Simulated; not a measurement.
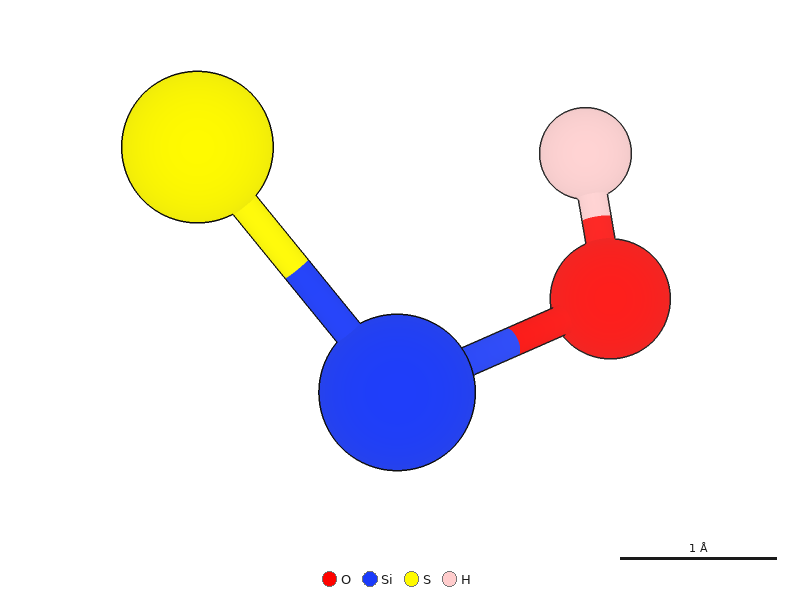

The species has charge −1 and is a spin singlet. The geometry was computed by an optimisation with PBE0-D4/def2-TZVPD. No frequency run is at hand to confirm it as a minimum.

### Which formula does it have?

HOSSi(-), 4 atoms: 1 hydrogen, 1 oxygen, 1 sulfur and 1 silicon.

### How many sets of symmetry-equivalent atoms are there?

4: 1 O, 1 Si, 1 S, 1 H.

### Count the bonded pairs by element.

1 O–Si, 1 S–Si, 1 O–H. Sticks follow a distance rule.

### Give the symmetry (Schoenflies symbol).

Cs.

The PBE0-D4/def2-TZVPD run behind this (4 atoms in its input) needed 16 s on 2 threads of Arm Neoverse V2. The host was shared, and the program was a development build.
